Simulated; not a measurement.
# GeSe: single-point calculation

The run: single-point calculation of GeSe (P6₃/mmc, 4 atoms in the cell). Method and program: DFT, PBE, all-electron LAPW, scalar-relativistic, no spin polarisation.

It belongs to a series of runs on one base structure; here: wurtzite relaxed under pressure, LAPW. Figures and captions count atoms from 1; the log counts them from 0 in places.

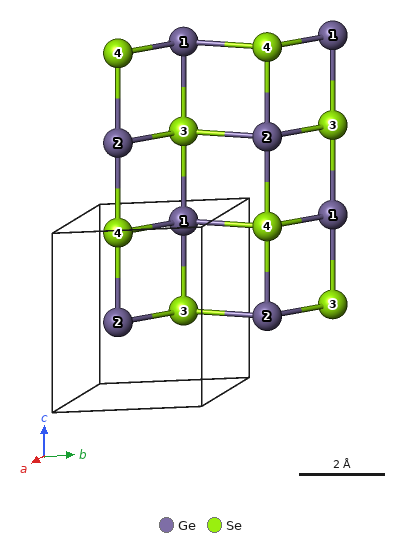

*The input geometry (ball-and-stick view of the cell of the calculation, repeated 1 × 2 × 2, seen slightly off an axis; atoms are numbered from 1 in the order of the input). An atom can appear more than once, as a periodic image.*

Near neighbours in the periodic cell (some may lie outside the picture): Ge has 5 Se at 2.08 to 2.17 Å; Se has 5 Ge at 2.08 to 2.17 Å.

### Input file
```yaml
crystal:
  lattice:
    - [3.6085531747, 0.0, 0.0]
    - [-1.8042765874, 3.1250987202, 0.0]
    - [0.0, 0.0, 4.3337861466]
  atoms:
    - { symbol: Ge, position: [0.3333333333, 0.6666666667, -0.061999584] }
    - { symbol: Ge, position: [0.6666666667, 0.3333333333, 0.438000416] }
    - { symbol: Se, position: [0.3333333333, 0.6666666667, 0.437999584] }
    - { symbol: Se, position: [0.6666666667, 0.3333333333, 0.937999584] }
kpoints:
  mp_grid: { grid: [12, 12, 6] }
scf:
  occupations: { method: fermi_dirac, width: 0.05 }
hamiltonian:
  xc: pbe
  pseudopotentials: { kind: all_electron, lapw: { basis_error: 0.0005 } }
output:
  forces: true
  stress: true
  eigenvalues: true
  populations: true
```

Command:
```bash
dft run input.yaml --threads 1 --pin off --max-ram 3584MiB --backend cpu --events-out ev --progress --plain --runs-dir out
```

### What the program printed
```
Warning: the atoms were moved onto the symmetric positions of the space group found under crystal.symmetry.tolerance 1.0e-5 (fractional; no operation is sought that the atoms, as they stand in a round, miss by more than twice it, and no atom is moved by as much as it), and the run uses the moved positions. Before a round's move an operation carried an atom to 3.61e-6 Å from where it should land, the largest such distance. Atom 0 (counting from 0) moved farthest, by 1.80e-6 Å; the longest move in fractions of the cell, of whichever atom, is 0.04 of the tolerance, in 1 round. To run the atoms as typed, lower crystal.symmetry.tolerance until the operations that they miss are no longer found, or set crystal.symmetry.detect: false (a key that needs symmetry detection or time reversal refuses this as the deck is read). The positions used, in the order of the run's atom list: position: [0.3333333333333333, 0.6666666666666666, -0.06199999999999994]; position: [0.6666666666666666, 0.3333333333333333, 0.438]; position: [0.3333333333333333, 0.6666666666666666, 0.438]; position: [0.6666666666666666, 0.3333333333333333, 0.9380000000000001]; The lattice was moved too: crystal.lattice keeps the space group found at crystal.symmetry.tolerance 1.0e-5 only nearly: the operation that it misses by the most changes a squared length by the fraction 3.20e-11. The run uses the lattice that is a stretch of the typed one, with no rotation, onto the one that keeps every operation to a double's rounding (on a very oblique basis the stretch itself rounds by more); the deck's lattice vector that moved farthest moved by 2.89e-11 Å. To run the lattice as typed, set crystal.symmetry.detect: false, as for the atoms. crystal.lattice made exact, in Å and degrees: [[3.608553174701625, 2.886744465815757e-11, 0.0], [-1.8042765873758126, 3.125098720184159, 0.0], [0.0, 0.0, 4.3337861466]]. Pasted over the deck's crystal.lattice, beside positions in fractional coordinates, it runs the same cell (given as lengths and angles, that cell in the form's own orientation, a rigid turn of the misfit's size from the one run here, for which a checkpoint.post_process_only pass over this run's state can be refused: where this run relaxes nothing, give such a pass this deck's own crystal.lattice, as typed; behind a relaxation, as crystal.lattice, the state's own cell, identity.cell in its checkpoint.json), and a matrix so pasted ends this notice, except on a very skew basis of the lattice, where the rounding of the pasted numbers themselves can read as a misfit: the cell is then moved again, and that move is told again. The lattice as run is in this notice's lattice.as_run_ang field (Run.prep()["deck_notices"] in Python, the deck_notice line of an events file, deck_notices of dft run --dry-run=json, or deck_notices in record.json in the deck's checkpoint.write directory).
Ge: projections on atomic orbitals take those of the free atom 1s2 2s2 2p6 3s2 3p6 3d10 4s2 4p2, of charge +0.00 (hamiltonian.pseudopotentials.projection_atoms)
Se: projections on atomic orbitals take those of the free atom 1s2 2s2 2p6 3s2 3p6 3d10 4s2 4p4, of charge +0.00 (hamiltonian.pseudopotentials.projection_atoms)
LAPW: plane waves up to 11.460 Å⁻¹, error target 5.0e-4 eV per atom; small_component_spin mean_spin; Ge in spheres of 1.047 Å, 22 of its electrons in bands, Dirac shells []; Se in spheres of 1.037 Å, 24 of its electrons in bands, Dirac shells [] (how accurate: hamiltonian.pseudopotentials.lapw.basis_error, Limitations)
Engine: dft, aarch64-unknown-linux-gnu
Pseudopotentials: kind: all_electron
Pseudopotential: Ge, LAPW, valence charge 22, lapw/all_electron/scalar/gaussian/Ge, Koelling and Harmon's equation, gaussian nucleus
Pseudopotential: Se, LAPW, valence charge 24, lapw/all_electron/scalar/gaussian/Se, Koelling and Harmon's equation, gaussian nucleus
Functional definition: PBE
  parameter kappa = 0.804
  parameter beta = 0.06672455060314922
  exchange = pbe_x(kappa = kappa, mu = beta*pi^2/3)
  correlation = pbe_c(beta = beta)
Crystal: 4 atoms, lattice volume = 48.872 Å³
Basis set: ecut = 500.3661574701802 eV, 1263 PW (Γ), exchange–correlation at level 2
Bands: 56, of which v1, the nominal top of the filled ones, is band 46 counted from 1 (45 counted from 0)
Symmetry: 24 space group operations
Space group: P63/mmc (ITA 194), of the structure as read, at distance tolerance 3.7e-5 Å
k-points: 76 of 864
Non-local potential: Ge, projectors of the file, none
Non-local potential: Se, projectors of the file, none
Initial density: superposition of atomic densities (chi_scale 0.1, normalization cell, long waves kept (reshape's long-wave potential 0.00 eV rms))
Initial wavefunctions: plane waves of lowest kinetic energy (no species holds an atomic orbital)
Functional: x = pbe(κ = 0.804, μ = 0.2195149727645171), c = pbe(β = 0.06672455060314922)
iter 1 solved again at ethr=6.80e-4 eV; its pass at ethr=1.00e-1 eV (dr2=6.25e-1 eV) is discarded
SCF iter   1: F=—  HF=-246467.474412 eV  |F-HF|=—  |Δ(HF+E_count)|=         —  Δρ=3.96e-2  dr2=6.26e-1  ethr=6.80e-4  ⟨swp⟩=2.0  Hψ=26856  notcnv=0
preconditioner: auto → LDOS  [metal: Δε(μ)=0.091 eV  Ē_g=24.522 eV  σ=0.050 eV  W_gap=0.40  n_scr=22 (ndim 8)  ℏωp=33.6 eV  f_vac=0.023  D(μ)=0.91/eV (n_scr^D=2)  β→1.0]
iter 2 solved again at ethr=1.27e-5 eV; its pass at ethr=6.80e-4 eV (dr2=1.17e-2 eV) is discarded
SCF iter   2: F=—  HF=-246467.333495 eV  |F-HF|=—  |Δ(HF+E_count)|=   1.41e-1  Δρ=5.38e-3  dr2=1.17e-2  ethr=1.27e-5  ⟨swp⟩=2.0  Hψ=21271  notcnv=0
SCF iter   3: F=—  HF=-246467.332842 eV  |F-HF|=—  |Δ(HF+E_count)|=   6.53e-4  Δρ=1.62e-3  dr2=9.80e-4  ethr=1.27e-5  ⟨swp⟩=3.0  Hψ=13495  notcnv=0
SCF iter   4: F=—  HF=-246467.292263 eV  |F-HF|=—  |Δ(HF+E_count)|=   4.06e-2  Δρ=8.50e-4  dr2=3.34e-4  ethr=1.07e-6  ⟨swp⟩=3.0  Hψ=12822  notcnv=0
SCF iter   5: F=—  HF=-246467.290804 eV  |F-HF|=—  |Δ(HF+E_count)|=         —  Δρ=2.19e-4  dr2=2.61e-5  ethr=3.63e-7  ⟨swp⟩=2.9  Hψ=11779  notcnv=0
the basis was enlarged: its passes take 162.7 KiB over the memory plan, 1 of 1 planned eigensolver slots
SCF iter   6: F=—  HF=-246467.290698 eV  |F-HF|=—  |Δ(HF+E_count)|=   1.06e-4  Δρ=9.73e-5  dr2=3.16e-6  ethr=2.84e-8  ⟨swp⟩=3.0  Hψ=11747  notcnv=0
SCF iter   7: F=-246467.290701 eV  HF=-246467.290701 eV  |F-HF|=1.40e-7  |Δ(HF+E_count)|=   3.32e-6  Δρ=1.72e-5  dr2=8.53e-8  ethr=3.44e-9  ⟨swp⟩=3.0  Hψ=12199  notcnv=0
SCF 1 converged in 7 iterations: F = -246467.290701 eV  dr2 = 8.53e-8
the search or the solves at the SCF's close seem to have found levels that the self-consistency loop had missed (the run counts 1). By its estimate they hold under 1e-12 electrons; where the run keeps them, the occupations were computed again with them
SCF converged after 7 iterations
Free energy (F): -246467.290701 eV
Harris-Foulkes:  -246467.290701 eV  (|F-HF|=1.40e-7)
Internal energy: -246467.283743 eV  (E = F + TS)
E sigma→0 (E₀):  -246467.287222 eV
Entropy (-TS):   -0.006958 eV (-1.740 meV/atom)
Fermi energy:    23.975429 eV
--- Per-component energies (eV) ---
  E_band       = -4243.556082
  E_kinetic    = 252158.084022
  E_xc         = -9160.886901
  E_electrostatic = -489464.480864  (all electrons and nuclei)
  E_smearing   = -0.006958  (= −TS)
  E_closure    = 0.000000  (closes the sum)
  E_atoms      = -246467.943849  (free atoms, spherical and without spin; not in F)
  Σ components = -246467.290701   (vs F -246467.290701, Δ=0.00e0)
  Basis errors (estimates in eV, not in F): energy 2.1e-4 per atom: plane waves 1.8e-4 (1.1e-4 summed), levels above the bands 6.7e-82, relativity 2.7e-8, radial functions 2.3e-5, core shells 2.5e-10; eigenvalues (radial functions only) 5.0e-7; not estimated: angular momenta, meshes, grids; target (lapw.basis_error) 5.0e-4; muffin-tin radii Ge 1.047 Å, Se 1.037 Å
--- Forces (eV/Å), atoms counted from 1 ---
  atom   1  Ge     0.00000000     0.00000000     0.00000000
  atom   2  Ge    -0.00000000    -0.00000000     0.00000000
  atom   3  Se    -0.00000000    -0.00000000     0.00000000
  atom   4  Se     0.00000000     0.00000000     0.00000000
  max |Σ_I F_I| component: 9.25e-18 eV/Å
--- Stress (GPa, compression-positive) ---
      179.779671       0.000000       0.000000
        0.000000     179.779671       0.000000
        0.000000       0.000000     179.893372
  P = ⅓ Tr σ = 179.8176 GPa (1798.176 kbar)
--- Band table (eV; the first three rows and the last of 76) ---
  k-point 0: bands = ["-187.5486", "-187.5486", "-141.9284", "-141.9283", "-127.0431", "-127.0431", "-127.0430", "-127.0430", "-127.0029", "-127.0028", "-89.0843", "-89.0843", "-89.0838", "-89.0838", "-89.0731", "-89.0719", "-27.3287", "-27.3287", "-27.3279", "-27.3279", "-27.3109", "-27.3058", "-27.2923", "-27.2923", "-27.2761", "-27.2761", "-3.3853", "-3.1069", "-3.1069", "-3.1030", "-3.1030", "-3.0664", "-3.0391", "-3.0391", "-2.9241", "-2.9241", "0.7641", "7.4734", "10.2401", "14.6712", "14.6712", "16.0022", "18.9607", "18.9607", "19.2618", "22.1416", "22.1416", "24.3746", "27.0744", "27.0744", "27.6815", "27.7226", "27.7226", "31.7184", "31.7184", "32.1997"]
  k-point 1: bands = ["-187.5486", "-187.5486", "-141.9284", "-141.9283", "-127.0431", "-127.0431", "-127.0430", "-127.0430", "-127.0029", "-127.0028", "-89.0843", "-89.0843", "-89.0839", "-89.0839", "-89.0730", "-89.0720", "-27.3288", "-27.3288", "-27.3282", "-27.3282", "-27.3100", "-27.3055", "-27.2909", "-27.2909", "-27.2770", "-27.2770", "-3.3591", "-3.1159", "-3.1159", "-3.1127", "-3.1127", "-3.0794", "-3.0200", "-3.0200", "-2.9271", "-2.9271", "0.9735", "6.0983", "11.8216", "14.8868", "14.8868", "16.3960", "18.4876", "18.6112", "18.6112", "22.0273", "22.0273", "25.2103", "26.1116", "26.1116", "27.9556", "28.7839", "28.7839", "29.4470", "31.9668", "33.0936"]
  k-point 2: bands = ["-187.5486", "-187.5486", "-141.9284", "-141.9283", "-127.0431", "-127.0431", "-127.0430", "-127.0430", "-127.0029", "-127.0028", "-89.0842", "-89.0842", "-89.0840", "-89.0840", "-89.0728", "-89.0722", "-27.3291", "-27.3291", "-27.3288", "-27.3288", "-27.3078", "-27.3053", "-27.2874", "-27.2874", "-27.2795", "-27.2795", "-3.2894", "-3.1312", "-3.1312", "-3.1251", "-3.1251", "-3.1242", "-2.9870", "-2.9870", "-2.9376", "-2.9376", "1.6150", "4.2343", "14.0045", "15.5140", "15.5140", "17.0721", "17.6395", "17.6395", "17.8754", "22.2952", "22.2952", "24.3210", "24.5327", "24.5327", "27.2813", "30.0526", "30.1730", "31.2767", "31.2767", "35.8603"]
  k-point 75: bands = ["-187.5486", "-187.5486", "-141.9284", "-141.9284", "-127.0431", "-127.0431", "-127.0430", "-127.0430", "-127.0028", "-127.0028", "-89.0842", "-89.0842", "-89.0841", "-89.0841", "-89.0725", "-89.0725", "-27.3292", "-27.3292", "-27.3287", "-27.3287", "-27.3053", "-27.3053", "-27.2844", "-27.2844", "-27.2834", "-27.2834", "-3.1600", "-3.1600", "-3.1519", "-3.1519", "-3.0569", "-3.0569", "-2.9971", "-2.9971", "-2.9868", "-2.9868", "5.1822", "5.1822", "8.4293", "8.4293", "12.8157", "12.8157", "20.4984", "20.4984", "23.9856", "23.9856", "26.4537", "26.4537", "27.1725", "27.1725", "27.2531", "27.2531", "30.5436", "30.5436", "36.6560", "36.6560"]
--- Löwdin populations: 4 sites ---
  site symbol       q [e]
     0     Ge     32.1813
     1     Ge     32.1813
     2     Se     33.5638
     3     Se     33.5638
  spilling = 0.003863 (of n_electrons = 132.000000)
```

### File populations.tsv
```
# site	symbol	l	j	q
# orbitals = lowdin
# n_electrons = 132.000000
# spilling = 0.003863
# projection_atom_Ge: 1s2 2s2 2p6 3s2 3p6 3d10 4s2 4p2
# projection_atom_Se: 1s2 2s2 2p6 3s2 3p6 3d10 4s2 4p4
0	Ge	0_1S	-	1.999989
0	Ge	0_2S	-	1.999466
0	Ge	0_3S	-	1.987675
0	Ge	0_4S	-	1.338592
0	Ge	1_2P	-	5.999980
0	Ge	1_3P	-	5.993208
0	Ge	1_4P	-	2.873412
0	Ge	2_3D	-	9.988927
1	Ge	0_1S	-	1.999989
1	Ge	0_2S	-	1.999466
1	Ge	0_3S	-	1.987675
1	Ge	0_4S	-	1.338592
1	Ge	1_2P	-	5.999980
1	Ge	1_3P	-	5.993208
1	Ge	1_4P	-	2.873412
1	Ge	2_3D	-	9.988927
2	Se	0_1S	-	1.999981
2	Se	0_2S	-	1.999081
2	Se	0_3S	-	1.981187
2	Se	0_4S	-	1.499761
2	Se	1_2P	-	5.999976
2	Se	1_3P	-	5.993496
2	Se	1_4P	-	4.093004
2	Se	2_3D	-	9.997279
3	Se	0_1S	-	1.999981
3	Se	0_2S	-	1.999081
3	Se	0_3S	-	1.981187
3	Se	0_4S	-	1.499761
3	Se	1_2P	-	5.999976
3	Se	1_3P	-	5.993496
3	Se	1_4P	-	4.093004
3	Se	2_3D	-	9.997279
```

### Results in brief

| quantity | value |
| --- | --- |
| outcome | converged |
| space group (tolerance 0.01 Å) | P6₃/mmc (194) |
| electrons in bands (core shells apart) | 92 |
| free energy | −246467.2907 eV |
| Fermi energy | 23.975 eV |
| pressure | 179.82 GPa |
| largest force (length of the vector) | under 0.001 eV/Å |
| hardware | 1 thread of Arm Neoverse V2, 112 GiB of memory available, shared host |
| wall time | 1.9 min |
| peak memory | 1.1 GiB |

### Notes

The program warns: the structure was made exactly symmetric. The cell is under a pressure of 180 GPa at this level, so it is not at its equilibrium volume.
